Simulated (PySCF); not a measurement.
# IrBr₄+: ligand-field states

Aim: compute the ligand-field states of IrBr₄+.

Programs: PySCF 2.14.0, with routines of our own; each step states its level. All values are computed. Atoms count from 0.

### Step 1. The system as given

5 atoms, charge 1, states of the metal's open shell are computed; geometry from: model geometry, bond lengths from ionic radii.

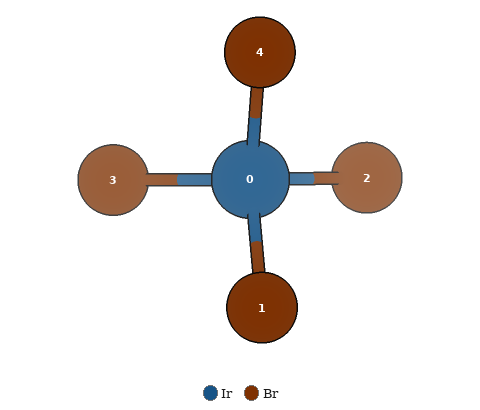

The starting geometry (iridium blue, bromine brown); sticks join atoms by distance alone.

### Step 2. Ligand-field states: state-averaged CASSCF

What the job is given:

```
{"job": {"kind": "lf", "basis": {"metal": "x2c-TZVPall", "ligand": "x2c-SVPall"}, "nevpt": true}, "charge": 1, "metal": "Ir", "open_shell": "d4"}
Ir     0.000000     0.000000     0.000000
Br     1.333679     1.333679     1.333679
Br    -1.333679    -1.333679     1.333679
Br    -1.333679     1.333679    -1.333679
Br     1.333679    -1.333679    -1.333679
```

With the program's defaults for keys left out, this is: state-averaged CASSCF of the metal d shell, SC-NEVPT2 on the averaged canonical orbitals, state-interaction spin-orbit coupling.

Run with:

```console
$ OMP_NUM_THREADS=1 python lf_run.py task.json out
```

This one command runs all jobs of the session in turn.

Output:

```text
basis functions 209, electrons 216, active (4e, 5o)
stage 1: DIIS on the effective Fock matrix, level shift 0.30
cycle   1  E = -28241.6192052605  dE = -2.824e+04  max|g| = 7.241e-01
cycle   2  E = -28240.6267537393  dE =  9.925e-01  max|g| = 3.390e-01
cycle   3  E = -28241.7677109397  dE = -1.141e+00  max|g| = 4.314e-01
cycle   4  E = -28240.6016762449  dE =  1.166e+00  max|g| = 4.248e-01
cycle   5  E = -28239.2816256364  dE =  1.320e+00  max|g| = 1.142e+00
cycle   6  E = -28239.5137718089  dE = -2.321e-01  max|g| = 1.133e+00
cycle   7  E = -28240.3094209831  dE = -7.956e-01  max|g| = 9.578e-01
cycle   8  E = -28240.9137221253  dE = -6.043e-01  max|g| = 8.264e-01
cycle   9  E = -28241.2557420061  dE = -3.420e-01  max|g| = 7.628e-01
cycle  10  E = -28241.6326335610  dE = -3.769e-01  max|g| = 5.685e-01
cycle  11  E = -28241.8251469861  dE = -1.925e-01  max|g| = 4.768e-01
cycle  12  E = -28241.9600340354  dE = -1.349e-01  max|g| = 3.847e-01
cycle  13  E = -28242.0319398875  dE = -7.191e-02  max|g| = 3.098e-01
cycle  14  E = -28242.0939354312  dE = -6.200e-02  max|g| = 2.032e-01
cycle  15  E = -28242.1355070188  dE = -4.157e-02  max|g| = 1.223e-01
stage 2: quasi-Newton rotations from the point of smallest gradient
cycle  18  E = -28242.1513721190  dE = -1.587e-02  max|g| = 2.007e-02
cycle  19  E = -28242.1521907997  dE = -8.187e-04  max|g| = 7.454e-03
cycle  20  E = -28242.1523465689  dE = -1.558e-04  max|g| = 2.773e-03
cycle  21  E = -28242.1523690941  dE = -2.253e-05  max|g| = 8.973e-04
cycle  22  E = -28242.1523737980  dE = -4.704e-06  max|g| = 2.656e-04
cycle  23  E = -28242.1523742260  dE = -4.280e-07  max|g| = 8.184e-05
cycle  24  E = -28242.1523742651  dE = -3.914e-08  max|g| = 3.913e-05
cycle  25  E = -28242.1523742692  dE = -4.071e-09  max|g| = 9.141e-06
converged average energy = -28242.1523742692

 mult deg   label        CASSCF/cm-1   NEVPT2/cm-1
   1   1   1A1                 0.0           0.0
   3   3   3T1              8525.2        7442.7
   3   3   3T2              9368.6        8437.2
   1   3   1T1             11708.1        9829.8
   5   3   5T2             11756.1       11098.6
   1   3   1T2             16901.6       12529.6
   3   2   3E              19987.8       16244.4
   3   3   3T2             20568.4       17016.2
   3   3   3T1             20079.0       17349.6
   3   3   3T1             23276.7       18218.4
   3   3   3T2             24579.0       18629.9
   1   2   1E              23310.1       19692.2
   1   1   1A1             23827.1       19697.6
   1   3   1T2             24404.3       19925.3
   1   1   1A2             25128.5       20113.3
   3   1   3A2             26588.9       21508.9
   5   2   5E              25300.7       21969.0
   1   3   1T1             27468.7       21981.4
   3   3   3T1             28589.3       22464.1
   1   3   1T2             30499.7       22497.2
   1   2   1E              29783.9       23727.4
   1   3   1T2             32891.3       25542.3
   3   3   3T1             33478.8       26127.5
   1   2   1E              33549.0       26320.8
   3   3   3T2             34124.8       26562.9
   3   2   3E              34158.1       27239.0
   3   1   3A1             36207.2       27904.6
   3   2   3E              39690.8       28558.2
   1   3   1T2             38713.1       28559.9
   3   1   3A2             42082.9       29299.9
   1   1   1A1             38533.9       29384.5
   1   3   1T1             41082.2       29802.5
   1   1   1A2             39648.4       29880.4
   3   3   3T2             42495.7       29903.6
   3   3   3T1             43227.2       30813.3
   1   2   1E              46947.3       32122.8
   1   1   1A1             44764.9       32191.8
   1   3   1T1             46614.0       32786.3
   1   3   1T2             46728.0       34069.5
   3   3   3T1             51295.5       37123.5
   1   3   1T2             62121.9       38038.9
   1   2   1E              54784.7       38521.8
   1   1   1A1             70228.3       40379.4

spin-orbit levels / cm-1
      0.00  x1  1A1 0.66 3T1 0.29
   8184.89  x3  3T1 0.69 5T2 0.26
   8668.90  x1  3T1 0.30 1A1 0.28 5T2 0.26
   9159.48  x3  3T1 0.74 5T2 0.20
   9259.53  x2  3T1 0.71 5T2 0.18 1E 0.04
   9781.64  x3  3T2 0.80 5T2 0.09
  10048.39  x1  3T2 0.91 3T2 0.04
  10162.27  x3  3T2 0.69 5T2 0.14 1T1 0.07
  10260.34  x2  3T2 0.72 3T1 0.09 5T2 0.09
  11434.33  x3  1T1 0.73 3T1 0.11 3T2 0.04
  13715.18  x3  1T2 0.62 5T2 0.13 3T2 0.09
  14577.33  x3  5T2 0.78 3T2 0.09 1T2 0.07
  14723.45  x3  5T2 0.81 3T2 0.12
  15059.93  x3  5T2 0.72 3T1 0.17 1T2 0.03
  15161.62  x2  5T2 0.65 3T2 0.16 3T1 0.09
  15442.11  x3  5T2 0.64 3T1 0.25 3T2 0.04
  15664.57  x1  5T2 0.63 3T1 0.23 3T1 0.04
  19209.66  x3  3E 0.74 3T2 0.10 3T1 0.04
  19223.93  x3  3E 0.70 1T2 0.07 3T2 0.05
  19538.24  x2  3T1 0.33 3T2 0.22 5E 0.14
  19811.86  x1  3T2 0.86 1A2 0.06 1A2 0.03
  19860.30  x3  3T2 0.47 3T1 0.34 5E 0.06
  19895.49  x3  3T2 0.31 3T1 0.23 5E 0.11
  19918.36  x1  3T1 0.66 5E 0.19 3T1 0.07
  20061.51  x3  3T1 0.40 3T2 0.39 5E 0.04
  20123.89  x2  3T2 0.65 3T1 0.28
```

Run time: 70 s. Hardware: 1 thread of Arm Neoverse V1, shared host; peak memory 0.67 GiB.

Warnings kept with the result: an active orbital is not mainly the metal shell.

An active orbital is only 45 % metal, under the run's own bar for a metal shell, so levels, ζ, ground spin and magnetism of this run may not be those of the metal's shell and are not read here.

### Step 3. Ligand-field states: state-averaged CASSCF (bond length × 0.92)

What the job is given:

```
{"job": {"kind": "lf", "basis": {"metal": "x2c-TZVPall", "ligand": "x2c-SVPall"}, "nevpt": true, "reuse": true}, "charge": 1, "metal": "Ir", "open_shell": "d4"}
Ir     0.000000     0.000000     0.000000
Br     1.226985     1.226985     1.226985
Br    -1.226985    -1.226985     1.226985
Br    -1.226985     1.226985    -1.226985
Br     1.226985    -1.226985    -1.226985
```

Method: state-averaged CASSCF of the metal d shell, SC-NEVPT2 on the averaged canonical orbitals, state-interaction spin-orbit coupling.

Output:

```text
basis functions 209, electrons 216, active (4e, 5o)
start from the orbitals of the previous structure
stage 1: DIIS on the effective Fock matrix, level shift 0.30
cycle   1  E = -28233.3200672232  dE = -2.823e+04  max|g| = 7.991e+01
cycle   2  E = -28239.9205468332  dE = -6.600e+00  max|g| = 7.405e-01
cycle   3  E = -28240.5719451839  dE = -6.514e-01  max|g| = 7.043e-01
cycle   4  E = -28240.8269822391  dE = -2.550e-01  max|g| = 3.129e-01
cycle   5  E = -28241.0961671986  dE = -2.692e-01  max|g| = 3.773e-01
cycle   6  E = -28241.3567584472  dE = -2.606e-01  max|g| = 2.907e-01
cycle   7  E = -28241.4134193057  dE = -5.666e-02  max|g| = 4.629e-01
cycle   8  E = -28241.4162070345  dE = -2.788e-03  max|g| = 5.393e-01
cycle   9  E = -28241.4435477073  dE = -2.734e-02  max|g| = 5.587e-01
cycle  10  E = -28241.5208089198  dE = -7.726e-02  max|g| = 5.282e-01
cycle  11  E = -28241.6371174739  dE = -1.163e-01  max|g| = 4.821e-01
cycle  12  E = -28241.7324839519  dE = -9.537e-02  max|g| = 4.340e-01
cycle  13  E = -28241.8026096396  dE = -7.013e-02  max|g| = 3.974e-01
cycle  14  E = -28241.9299153692  dE = -1.273e-01  max|g| = 2.675e-01
cycle  15  E = -28241.9868530249  dE = -5.694e-02  max|g| = 2.091e-01
stage 2: quasi-Newton rotations from the point of smallest gradient
cycle  18  E = -28242.0409865324  dE = -5.413e-02  max|g| = 5.674e-02
cycle  19  E = -28242.0526773433  dE = -1.169e-02  max|g| = 2.552e-02
cycle  20  E = -28242.0551225159  dE = -2.445e-03  max|g| = 1.657e-02
cycle  21  E = -28242.0558126239  dE = -6.901e-04  max|g| = 8.688e-03
cycle  22  E = -28242.0558958056  dE = -8.318e-05  max|g| = 2.714e-03
cycle  23  E = -28242.0559194364  dE = -2.363e-05  max|g| = 1.252e-03
cycle  24  E = -28242.0559239139  dE = -4.478e-06  max|g| = 3.317e-04
cycle  25  E = -28242.0559247040  dE = -7.901e-07  max|g| = 1.620e-04
cycle  26  E = -28242.0559248580  dE = -1.540e-07  max|g| = 9.416e-05
cycle  27  E = -28242.0559248909  dE = -3.289e-08  max|g| = 5.726e-05
cycle  28  E = -28242.0559248963  dE = -5.348e-09  max|g| = 1.613e-05
cycle  29  E = -28242.0559248973  dE = -1.008e-09  max|g| = 6.283e-06
converged average energy = -28242.0559248973

 mult deg   label        CASSCF/cm-1   NEVPT2/cm-1
   1   1   1A1                 0.0           0.0
   3   3   3T1             11524.2       10213.6
   3   3   3T2             12033.8       10932.5
   1   3   1T1             14369.9       12345.5
   1   3   1T2             20240.3       14984.0
   5   3   5T2             17728.1       16823.3
   3   2   3E              25710.8       21511.7
   3   3   3T2             26234.8       22380.6
   3   3   3T1             25353.6       22598.3
   3   3   3T1             29328.4       23714.2
   3   3   3T2             30679.0       23809.0
   1   1   1A1             29114.7       24880.5
   1   2   1E              28608.9       24888.2
   1   1   1A2             30412.1       24960.3
   1   3   1T2             29293.1       25113.9
   3   1   3A2             32197.6       26843.3
   1   3   1T1             32781.5       26989.3
   3   3   3T1             33870.1       27138.6
   1   3   1T2             36807.5       28208.0
   1   2   1E              34465.3       28562.4
   1   3   1T2             38326.6       29684.5
   5   2   5E              34456.7       30237.4
   1   2   1E              39127.7       31008.8
   1   1   1A1             43603.2       34109.1
   3   3   3T1             41592.8       34300.9
   3   3   3T2             42587.5       34676.6
   3   2   3E              42677.5       35266.9
   3   1   3A1             44169.0       35992.5
   3   2   3E              48681.7       36543.8
   1   3   1T2             46304.3       36551.3
   3   1   3A2             49366.6       37104.1
   3   3   3T2             49855.4       37803.3
   1   1   1A2             47170.6       37826.8
   1   3   1T1             49489.3       37863.0
   3   3   3T1             50812.2       38571.7
   1   2   1E              53672.7       39665.7
   1   3   1T1             54034.4       40298.4
   1   1   1A1             53281.5       40300.3
   1   3   1T2             55613.4       41825.2
   3   3   3T1             62504.9       47778.0
   1   3   1T2             71368.7       48707.2
   1   2   1E              65561.2       49014.8
   1   1   1A1             78842.2       51120.4

spin-orbit levels / cm-1
      0.00  x1  1A1 0.82 3T1 0.17
  10781.96  x3  3T1 0.78 5T2 0.13 3T2 0.05
  11060.97  x1  3T1 0.69 3T2 0.17 5T2 0.09
  11060.99  x1  3T1 0.69 3T2 0.17 5T2 0.09
  11081.40  x1  3T1 0.75 3T2 0.11 5T2 0.08
  11081.42  x2  3T1 0.75 3T2 0.11 5T2 0.08
  11237.97  x1  3T1 0.59 1A1 0.17 5T2 0.15
  11968.83  x2  3T2 0.78 3T1 0.13 5T2 0.03
  11968.85  x1  3T2 0.78 3T1 0.13 5T2 0.03
  12144.79  x2  3T2 0.83 3T1 0.06 5T2 0.05
  12144.82  x1  3T2 0.83 3T1 0.06 5T2 0.05
  12152.14  x1  3T2 0.95
  12210.53  x2  3T2 0.72 3T1 0.21
  13338.38  x1  1T1 0.88 3T1 0.06
  13338.40  x2  1T1 0.88 3T1 0.06
  15903.37  x1  1T2 0.85 3T2 0.04
  15903.39  x1  1T2 0.85 3T2 0.04
  15903.51  x1  1T2 0.85 3T2 0.04
  18393.24  x3  5T2 0.93 3T2 0.03
  18825.01  x1  5T2 0.91 3T2 0.05
  18825.02  x1  5T2 0.91 3T2 0.05
  18825.04  x1  5T2 0.91 3T2 0.05
  18991.55  x2  5T2 0.85 3T2 0.06 3T1 0.04
  19441.50  x3  5T2 0.88 3T1 0.08
  19648.03  x1  5T2 0.82 3T1 0.12
  19648.06  x1  5T2 0.82 3T1 0.12
  19648.07  x1  5T2 0.82 3T1 0.12
  19820.26  x1  5T2 0.79 3T1 0.13
  23318.37  x2  3E 0.78 3T2 0.14
  23318.38  x1  3E 0.78 3T2 0.14
```

It took 64 s on 1 thread of Arm Neoverse V1, shared host; peak memory 0.66 GiB.

Warnings kept with the result: an active orbital is not mainly the metal shell.

An active orbital is only 40 % metal, under the run's own bar for a metal shell, so levels, ζ, ground spin and magnetism of this run may not be those of the metal's shell and are not read here.

### Step 4. Ligand-field states: state-averaged CASSCF (bond length × 0.96)

What the job is given:

```
{"job": {"kind": "lf", "basis": {"metal": "x2c-TZVPall", "ligand": "x2c-SVPall"}, "nevpt": true, "reuse": true}, "charge": 1, "metal": "Ir", "open_shell": "d4"}
Ir     0.000000     0.000000     0.000000
Br     1.280332     1.280332     1.280332
Br    -1.280332    -1.280332     1.280332
Br    -1.280332     1.280332    -1.280332
Br     1.280332    -1.280332    -1.280332
```

Method: state-averaged CASSCF of the metal d shell, SC-NEVPT2 on the averaged canonical orbitals, state-interaction spin-orbit coupling.

Output:

```text
basis functions 209, electrons 216, active (4e, 5o)
start from the orbitals of the previous structure
stage 1: DIIS on the effective Fock matrix, level shift 0.30
cycle   1  E = -28238.9942717456  dE = -2.824e+04  max|g| = 4.800e+01
cycle   2  E = -28240.9640043882  dE = -1.970e+00  max|g| = 3.727e-01
cycle   3  E = -28241.4095680321  dE = -4.456e-01  max|g| = 5.700e-01
cycle   4  E = -28241.5675701288  dE = -1.580e-01  max|g| = 1.084e-01
cycle   5  E = -28241.5118609941  dE =  5.571e-02  max|g| = 4.104e-01
cycle   6  E = -28241.5087688866  dE =  3.092e-03  max|g| = 5.395e-01
cycle   7  E = -28241.6717035273  dE = -1.629e-01  max|g| = 4.921e-01
cycle   8  E = -28241.9309848875  dE = -2.593e-01  max|g| = 4.057e-01
cycle   9  E = -28242.0708932234  dE = -1.399e-01  max|g| = 2.345e-01
cycle  10  E = -28242.1104217322  dE = -3.953e-02  max|g| = 1.287e-01
cycle  11  E = -28242.1222410376  dE = -1.182e-02  max|g| = 6.406e-02
cycle  12  E = -28242.1251903722  dE = -2.949e-03  max|g| = 2.985e-02
cycle  13  E = -28242.1259146162  dE = -7.242e-04  max|g| = 1.093e-02
cycle  14  E = -28242.1260634110  dE = -1.488e-04  max|g| = 5.455e-03
cycle  15  E = -28242.1261080110  dE = -4.460e-05  max|g| = 5.214e-03
cycle  16  E = -28242.1261421724  dE = -3.416e-05  max|g| = 3.015e-03
cycle  17  E = -28242.1261540809  dE = -1.191e-05  max|g| = 1.254e-03
cycle  18  E = -28242.1261570149  dE = -2.934e-06  max|g| = 6.084e-04
cycle  19  E = -28242.1261578128  dE = -7.978e-07  max|g| = 5.263e-04
cycle  20  E = -28242.1261581190  dE = -3.063e-07  max|g| = 3.502e-04
cycle  21  E = -28242.1261582367  dE = -1.177e-07  max|g| = 2.751e-04
cycle  22  E = -28242.1261582882  dE = -5.146e-08  max|g| = 1.946e-04
cycle  23  E = -28242.1261583100  dE = -2.183e-08  max|g| = 1.394e-04
cycle  24  E = -28242.1261583210  dE = -1.103e-08  max|g| = 9.352e-05
cycle  25  E = -28242.1261583266  dE = -5.555e-09  max|g| = 5.471e-05
cycle  26  E = -28242.1261583285  dE = -1.899e-09  max|g| = 3.499e-05
cycle  27  E = -28242.1261583292  dE = -7.312e-10  max|g| = 2.305e-05
cycle  28  E = -28242.1261583295  dE = -3.238e-10  max|g| = 1.188e-05
cycle  29  E = -28242.1261583297  dE = -1.128e-10  max|g| = 8.842e-06
converged average energy = -28242.1261583297

 mult deg   label        CASSCF/cm-1   NEVPT2/cm-1
   1   1   1A1                 0.0           0.0
   3   3   3T1              9898.0        8656.0
   3   3   3T2             10603.5        9523.7
   1   3   1T1             12924.4       10932.1
   1   3   1T2             18475.8       13617.0
   5   3   5T2             14476.4       13631.6
   3   2   3E              22627.5       18603.8
   3   3   3T2             23159.6       19396.8
   3   3   3T1             22460.5       19665.4
   3   3   3T1             26033.9       20662.6
   3   3   3T2             27357.2       20922.1
   1   2   1E              25716.1       21992.7
   1   1   1A1             26230.8       21997.5
   1   3   1T2             26603.4       22240.5
   1   1   1A2             27556.7       22264.3
   3   1   3A2             29177.8       23934.1
   1   3   1T1             29880.5       24203.3
   3   3   3T1             31020.1       24501.1
   1   3   1T2             33442.1       24926.3
   5   2   5E              29450.8       25627.3
   1   2   1E              31907.8       25881.1
   1   3   1T2             35368.9       27499.7
   1   2   1E              36188.0       28465.8
   3   3   3T1             37113.5       29814.8
   3   3   3T2             37954.0       30210.0
   3   2   3E              38028.9       30823.8
   3   1   3A1             39764.8       31549.1
   1   1   1A1             41006.9       31567.7
   1   3   1T2             42065.6       32165.2
   3   2   3E              43732.4       32166.2
   3   1   3A2             45286.3       32800.5
   1   3   1T1             44896.6       33429.1
   1   1   1A2             42998.9       33473.0
   3   3   3T2             45806.2       33509.5
   3   3   3T1             46661.8       34335.6
   1   2   1E              49875.1       35488.2
   1   1   1A1             48447.7       35881.8
   1   3   1T1             49942.0       36240.2
   1   3   1T2             50773.2       37667.5
   3   3   3T1             56299.7       41978.6
   1   3   1T2             66180.9       42916.5
   1   2   1E              59618.1       43342.3
   1   1   1A1             74018.6       45437.1

spin-orbit levels / cm-1
      0.00  x1  1A1 0.74 3T1 0.23
   9338.57  x3  3T1 0.76 5T2 0.19
   9761.99  x1  3T1 0.44 1A1 0.23 5T2 0.21
  10007.48  x3  3T1 0.77 5T2 0.13 3T2 0.04
  10054.17  x2  3T1 0.74 5T2 0.13 3T2 0.06
  10684.25  x3  3T2 0.82 5T2 0.05 3T1 0.05
  10910.81  x1  3T2 0.93
  11035.54  x3  3T2 0.80 5T2 0.09
  11057.02  x2  3T2 0.76 3T1 0.12 5T2 0.05
  12204.03  x3  1T1 0.82 3T1 0.09 3T2 0.03
  14694.39  x1  1T2 0.77 3T2 0.07 3E 0.05
  14694.43  x1  1T2 0.77 3T2 0.07 3E 0.05
  14694.47  x1  1T2 0.77 3T2 0.07 3E 0.05
  16175.45  x3  5T2 0.88 3T2 0.06
  16445.16  x1  5T2 0.87 3T2 0.08
  16445.17  x1  5T2 0.87 3T2 0.08
  16445.18  x1  5T2 0.87 3T2 0.08
  16724.17  x2  5T2 0.76 3T2 0.10 3T1 0.07
  16872.77  x3  5T2 0.83 3T1 0.12
  17173.60  x1  5T2 0.74 3T1 0.19
  17173.61  x1  5T2 0.74 3T1 0.19
  17173.63  x1  5T2 0.74 3T1 0.19
  17383.02  x1  5T2 0.71 3T1 0.18 5E 0.03
  20992.01  x1  3E 0.77 3T2 0.11
  20992.03  x1  3E 0.77 3T2 0.11
  20992.04  x1  3E 0.77 3T2 0.11
  21021.81  x3  3E 0.76 3T2 0.05 1T2 0.05
  21309.02  x2  3T1 0.36 3T2 0.34 5E 0.08
  21618.01  x1  3T2 0.87 1A2 0.07
  21649.83  x1  3T1 0.43 3T2 0.42 3E 0.04
```

Run time: 64 s. Hardware: 1 thread of Arm Neoverse V1, shared host; peak memory 0.66 GiB.

Warnings kept with the result: an active orbital is not mainly the metal shell.

An active orbital is only 43 % metal, under the run's own bar for a metal shell, so levels, ζ, ground spin and magnetism of this run may not be those of the metal's shell and are not read here.

(Part 1 of 2 ends here.)
